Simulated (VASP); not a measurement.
**CdO: workfunction calculation (part 1 of 2)**

- system: CdO (slab, 10 atoms in the cell)
- method: Kohn-Sham DFT of a periodic cell, PBE, VASP PAW PBE potentials, recommended (VASP 6.6.1)

The run did not end well.

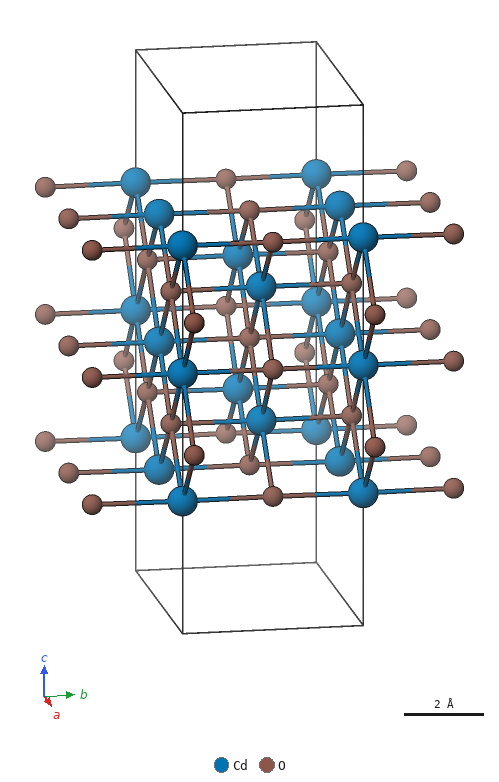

**Figure 1.** The input geometry (ball-and-stick view of the 2 × 1 repeat of the cell, with the vacuum cut short, seen slightly off an axis; bonded neighbours outside the cell are drawn too).

### Outcome

| quantity | value |
| --- | --- |
| outcome | ended with an error |
| hardware | 4 threads of Intel Xeon @ 2.50GHz (Skylake/Cascade Lake), 64 GiB of memory available, shared host |
| wall time | 3 min (CPU time 12 min) |

### What went wrong

The run ended with an error. Further notes kept with the run: ELF: KPAR>1 not implemented, sorry. ---->  I REFUSE TO CONTINUE WITH THIS SICK JOB ... BYE!!! <----.

### INCAR
```
SYSTEM = CdO
PREC     = Accurate       ! precision mode
ENCUT    = 520            ! plane-wave cutoff, eV
EDIFF    = 1E-6           ! SCF threshold, eV
ISMEAR   = 0              ! smearing method
SIGMA    = 0.03           ! smearing width, eV
LREAL    = .False.        ! projectors in reciprocal space
LASPH    = .True.         ! aspherical terms in the spheres
NELM     = 100            ! most SCF steps
ALGO     = Fast           ! electronic algorithm
ISIF     = 2              ! what is computed and relaxed
LWAVE    = .False.        ! write WAVECAR
LCHARG   = .True.         ! write CHGCAR
LDIPOL   = .True.       
IDIPOL   = 3            
DIPOL    = 0.5 0.5 0.500
GGA      = PE             ! functional
LELF     = .True.         ! ELF
LVHAR    = .True.       
LVACPOTAV= .True.       
KPAR     = 4
```

### KPOINTS
```
regular mesh
0
Gamma
  8 6 1
  0 0 0
```

### POSCAR
```
CdO                                     
1.0
    3.3234019000      0.0000000000      0.0000000000
    0.0000000000      4.7000000000      0.0000000000
    0.0000000000      0.0000000000     20.6468000000
  Cd              O             
     5     5
Direct
     0.0000000000000000    1.0000000000000000    0.3367518731802239
     0.5000000000000000    0.5000000000000000    0.4143984314215970
     0.0000000000000000    1.0000000000000000    0.5000000000000000
     0.5000000000000000    0.5000000000000000    0.5856015685784027
     0.0000000000000000    0.0000000000000000    0.6632481268197760
     0.0000000000000000    0.5000000000000000    0.3374726076703393
     0.5000000000000000    1.0000000000000000    0.4153725571938754
     0.0000000000000000    0.5000000000000000    0.5000000000000000
     0.5000000000000000    1.0000000000000000    0.5846274428061249
     0.0000000000000000    0.5000000000000000    0.6625273923296607
```

Launch command:
```bash
cat potpaw_PBE.64/Cd/POTCAR potpaw_PBE.64/O/POTCAR > POTCAR
mpirun -np 4 vasp_std > vasp.out
```

### OSZICAR
```
N       E                     dE             d eps       ncg     rms          rms(c)
DAV:   1     0.766293506913E+03    0.76629E+03   -0.44389E+04  2184   0.148E+03
DAV:   2     0.324963738405E+02   -0.73380E+03   -0.71058E+03  2552   0.390E+02
DAV:   3    -0.452496034378E+02   -0.77746E+02   -0.75869E+02  2442   0.117E+02
DAV:   4    -0.472557601161E+02   -0.20062E+01   -0.19995E+01  2402   0.192E+01
DAV:   5    -0.472934552968E+02   -0.37695E-01   -0.37667E-01  2488   0.237E+00    0.229E+01
RMM:   6    -0.370370260365E+02    0.10256E+02   -0.48055E+01  2265   0.219E+01    0.208E+01
RMM:   7    -0.366382228051E+02    0.39880E+00   -0.36904E+00  2386   0.742E+00    0.108E+01
RMM:   8    -0.365230891935E+02    0.11513E+00   -0.14161E+00  2368   0.465E+00    0.543E+00
RMM:   9    -0.363552938338E+02    0.16780E+00   -0.33865E-01  2422   0.220E+00    0.232E+00
RMM:  10    -0.363536926872E+02    0.16011E-02   -0.91147E-02  2491   0.116E+00    0.714E-01
RMM:  11    -0.363548626170E+02   -0.11699E-02   -0.16521E-02  2541   0.373E-01    0.570E-01
RMM:  12    -0.363556365347E+02   -0.77392E-03   -0.52603E-03  2416   0.278E-01    0.319E-01
RMM:  13    -0.363556153570E+02    0.21178E-04   -0.21774E-03  2500   0.149E-01    0.906E-02
RMM:  14    -0.363558329741E+02   -0.21762E-03   -0.50582E-04  2536   0.731E-02    0.377E-02
RMM:  15    -0.363558450637E+02   -0.12090E-04   -0.30814E-04  2520   0.651E-02    0.430E-02
RMM:  16    -0.363558699579E+02   -0.24894E-04   -0.62396E-05  2434   0.257E-02    0.231E-02
RMM:  17    -0.363559619473E+02   -0.91989E-04   -0.63758E-05  2505   0.216E-02    0.201E-02
RMM:  18    -0.363559900610E+02   -0.28114E-04   -0.28433E-05  2238   0.129E-02    0.763E-03
RMM:  19    -0.363560491903E+02   -0.59129E-04   -0.67790E-06  1923   0.783E-03    0.542E-03
RMM:  20    -0.363561579633E+02   -0.10877E-03   -0.73435E-06  1955   0.781E-03    0.432E-03
RMM:  21    -0.363561939818E+02   -0.36019E-04   -0.18450E-06  1622   0.344E-03    0.190E-03
RMM:  22    -0.363562108365E+02   -0.16855E-04   -0.10022E-06  1518   0.251E-03    0.124E-03
RMM:  23    -0.363562142829E+02   -0.34464E-05   -0.21824E-07   976   0.117E-03    0.524E-04
RMM:  24    -0.363562155586E+02   -0.12757E-05   -0.12333E-07   790   0.974E-04    0.209E-04
RMM:  25    -0.363562156689E+02   -0.11033E-06   -0.39856E-08   598   0.779E-04
   1 F= -.36356216E+02 E0= -.36355459E+02  d E =-.151325E-02
```

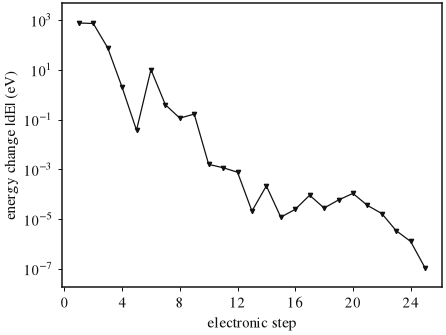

**Figure 2.** Convergence of the self-consistent field: energy change |dE| against the electronic step. It takes 25 electronic steps. The density is held fixed in the first few steps, and dE rises again when its update begins.

### Parts of OUTCAR
```
SYSTEM = CdO
   PREC = Accurate
   ENCUT = 520
   EDIFF = 1E-6
   ISMEAR = 0
   LREAL = .False.
   LASPH = .True.
   NELM = 100
   ISIF = 2
   GGA = PE

 ion  position               nearest neighbor table
   1  0.000  0.000  0.337-   7 2.32   7 2.32   6 2.35   6 2.35   2 3.29   2 3.29   2 3.29   2 3.29
                             3 3.37
   2  0.500  0.500  0.414-   6 2.30   6 2.30   7 2.35   7 2.35   8 2.43   8 2.43   1 3.29   1 3.29
                             1 3.29   1 3.29   3 3.38   3 3.38   3 3.38   3 3.38   4 3.53
   3  0.000  0.000  0.500-   8 2.35   8 2.35   9 2.41   7 2.41   7 2.41   9 2.41   1 3.37   5 3.37
                             4 3.38   2 3.38   2 3.38   4 3.38   4 3.38   2 3.38   2 3.38   4 3.38
   4  0.500  0.500  0.586-  10 2.30  10 2.30   9 2.35   9 2.35   8 2.43   8 2.43   5 3.29   5 3.29
                             5 3.29   5 3.29   3 3.38   3 3.38   3 3.38   3 3.38   2 3.53
   5  0.000  0.000  0.663-   9 2.32   9 2.32  10 2.35  10 2.35   4 3.29   4 3.29   4 3.29   4 3.29
                             3 3.37
   6  0.000  0.500  0.337-   2 2.30   2 2.30   1 2.35   1 2.35
   7  0.500  0.000  0.415-   1 2.32   1 2.32   2 2.35   2 2.35   3 2.41   3 2.41
   8  0.000  0.500  0.500-   3 2.35   3 2.35   4 2.43   2 2.43   2 2.43   4 2.43
   9  0.500  0.000  0.585-   5 2.32   5 2.32   4 2.35   4 2.35   3 2.41   3 2.41
  10  0.000  0.500  0.663-   4 2.30   4 2.30   5 2.35   5 2.35

  LATTYP: Found a simple orthorhombic cell.
 ALAT       =     3.3234019000
 B/A-ratio  =     1.4142135503
 C/A-ratio  =     6.2125498574

  Lattice vectors:

 A1 = (   3.3234019000,   0.0000000000,   0.0000000000)
 A2 = (   0.0000000000,   4.7000000000,   0.0000000000)
 A3 = (   0.0000000000,   0.0000000000,  20.6468000000)

Analysis of symmetry for initial positions (statically):
=====================================================================
 Subroutine PRICEL returns:
 Original cell was already a primitive cell.

 Routine SETGRP: Setting up the symmetry group for a
 simple orthorhombic supercell.

 Subroutine GETGRP returns: Found  8 space group operations
 (whereof  8 operations were pure point group operations)
 out of a pool of  8 trial point group operations.

The static configuration has the point symmetry D_2h.

Analysis of symmetry for dynamics (positions and initial velocities):
=====================================================================
 Subroutine PRICEL returns:
 Original cell was already a primitive cell.

 Routine SETGRP: Setting up the symmetry group for a
 simple orthorhombic supercell.

 Subroutine GETGRP returns: Found  8 space group operations
 (whereof  8 operations were pure point group operations)
 out of a pool of  8 trial point group operations.

The dynamic configuration has the point symmetry D_2h.

 Subroutine INISYM returns: Found  8 space group operations
 (whereof  8 operations are pure point group operations),
 and found     1 'primitive' translations

----------------------------------------------------------------------------------------

                                     Primitive cell

  volume of cell :     322.5028

  direct lattice vectors                    reciprocal lattice vectors
     3.323401900  0.000000000  0.000000000     0.300896500  0.000000000  0.000000000
     0.000000000  4.700000000  0.000000000     0.000000000  0.212765957  0.000000000
     0.000000000  0.000000000 20.646800000     0.000000000  0.000000000  0.048433656

  length of vectors
     3.323401900  4.700000000 20.646800000     0.300896500  0.212765957  0.048433656

  position of ions in fractional coordinates (direct lattice)
     0.000000000  0.000000000  0.336751873
     0.500000000  0.500000000  0.414398431
     0.000000000  0.000000000  0.500000000
     0.500000000  0.500000000  0.585601569
     0.000000000  0.000000000  0.663248127
     0.000000000  0.500000000  0.337472608
     0.500000000  0.000000000  0.415372557
     0.000000000  0.500000000  0.500000000
     0.500000000  0.000000000  0.584627443
     0.000000000  0.500000000  0.662527392

  ion indices of the primitive-cell ions
   primitive index   ion index
                 1           1
                 2           2
                 3           3
                 4           4
                 5           5
                 6           6
                 7           7
                 8           8
                 9           9
                10          10

----------------------------------------------------------------------------------------

 KPOINTS: regular mesh

Automatic generation of k-mesh.
 Grid dimensions read from file:
 generate k-points for:    8    6    1

 Generating k-lattice:

  Cartesian coordinates                     Fractional coordinates (reciprocal lattice)
     0.037612063  0.000000000  0.000000000     0.125000000  0.000000000  0.000000000
     0.000000000  0.035460993  0.000000000     0.000000000  0.166666667  0.000000000
     0.000000000  0.000000000  0.048433656     0.000000000  0.000000000  1.000000000

  Length of vectors
     0.037612063  0.035460993  0.048433656

  Shift w.r.t. Gamma in fractional coordinates (k-lattice)
     0.000000000  0.000000000  0.000000000

 Subroutine IBZKPT returns following result:
 ===========================================

 Found     20 irreducible k-points:

 Following reciprocal coordinates:
            Coordinates               Weight
  0.000000  0.000000  0.000000      1.000000
  0.125000  0.000000  0.000000      2.000000
  0.250000  0.000000  0.000000      2.000000
  0.375000  0.000000  0.000000      2.000000
  0.500000  0.000000  0.000000      1.000000
  0.000000  0.166667  0.000000      2.000000
  0.125000  0.166667  0.000000      4.000000
  0.250000  0.166667  0.000000      4.000000
  0.375000  0.166667  0.000000      4.000000
  0.500000  0.166667  0.000000      2.000000
  0.000000  0.333333  0.000000      2.000000
  0.125000  0.333333  0.000000      4.000000
  0.250000  0.333333  0.000000      4.000000
  0.375000  0.333333  0.000000      4.000000
  0.500000  0.333333  0.000000      2.000000
  0.000000  0.500000  0.000000      1.000000
  0.125000  0.500000  0.000000      2.000000
  0.250000  0.500000  0.000000      2.000000
  0.375000  0.500000  0.000000      2.000000
  0.500000  0.500000  0.000000      1.000000
   k-points           NKPTS =     20   k-points in BZ     NKDIM =     20   number of bands    NBANDS=     54
   number of dos      NEDOS =    301   number of ions     NIONS =     10
   total plane-waves  NPLWV = 161280
   dimension x,y,z NGX =    28 NGY =   36 NGZ =  160
   dimension x,y,z NGXF=    56 NGYF=   72 NGZF=  320
   ions per type =               5   5
   NGX,Y,Z   is equivalent  to a cutoff of  14.01, 12.73, 12.88 a.u.
   NGXF,Y,Z  is equivalent  to a cutoff of  28.01, 25.47, 25.77 a.u.
 SYSTEM =  CdO
   PREC   = accura    normal or accurate (medium, high low for compatibility)
   ISTART =      0    job   : 0-new  1-cont  2-samecut
   ICHARG =      2    charge: 1-file 2-atom 10-const
   ISPIN  =      1    spin polarized calculation?
   LNONCOLLINEAR =      F non collinear calculations
   LSORBIT =      F    spin-orbit coupling
   LASPH  =      T    aspherical Exc in radial PAW
   ENCUT  =  520.0 eV  38.22 Ry    6.18 a.u.   6.18  8.74 38.39*2*pi/ulx,y,z
   NELM   =    100;   NELMIN=  2; NELMDL= -5     # of ELM steps
   EDIFF  = 0.1E-05   stopping-criterion for ELM
   LREAL  =      F    real-space projection
   EDIFFG = 0.1E-04   stopping-criterion for IOM
   NSW    =      0    number of steps for IOM
   IBRION =     -1    ionic relax: 0-MD 1-quasi-New 2-CG
   NFREE  =      0    steps in history (QN), initial steepest desc. (CG)
   ISIF   =      2    stress and relaxation
   ISYM   =      2    0-nonsym 1-usesym 2-fastsym
   POTIM  = 0.5000    time-step for ionic-motion
   TEBEG  =    0.0;   TEEND  =   0.0 temperature during run
   PSTRESS=    0.0 pullay stress
   NELECT =      90.0000    total number of electrons
   NUPDOWN=      -1.0000    fix difference up-down
   EMIN   =  10.00;   EMAX   =-10.00  energy-range for DOS
   EFERMI =   0.00;   METHOD = LEGACY
   ISMEAR =     0;   SIGMA  =   0.03  broadening in eV -4-tet -1-fermi 0-gaus
   EFERMI_NEDOS =   21; number of points for ismear=-14 and -15
   IALGO  =     68    algorithm
   IMIX   =      4    mixing-type and parameters
     AMIX     =   0.40;   BMIX     =  1.00
     AMIX_MAG =   1.60;   BMIX_MAG =  1.00
  volume/ion in A,a.u.               =      32.25       217.64
  Fermi-wavevector in a.u.,A,eV,Ry     =   1.069821  2.021669 15.572103  1.144517
  Thomas-Fermi vector in A             =   2.205512
   LORBIT       =      0    0 simple, 1 ext, 2 COOP (PROOUT), +10 PAW based schemes
   GGA     = PE    functional components
   LHFCALC =     F    Hartree Fock is set to
   AEXX    =    0.0000 exact exchange contribution
   IVDW    =     0    specifies the selected vdW correction
   LEPSILON=     F    determine dielectric tensor
   LRPA    =     F    only Hartree local field effects (RPA)
 non-spin polarized calculation
 RMM-DIIS sequential band-by-band and
 Gauss-broadening in eV      SIGMA  =   0.03
  energy-cutoff  :      520.00
  volume of cell :      322.50
 maximum number of plane-waves:      8722
 NGX is ok and might be reduce to    28
   NGX = 13   NGY = 17   NGZ = 77

 number of electron      90.0000039 magnetization

 dipolmoment           0.000000      0.000000     -0.000000 electrons x Angstroem

 Free energy of the ion-electron system (eV)
  ---------------------------------------------------
  ext. energy  EPLUGINS =         0.00000000
  ---------------------------------------------------
  free energy    TOTEN  =       -36.35621567 eV

  energy without entropy =      -36.35470242  energy(sigma->0) =      -36.35545905
```
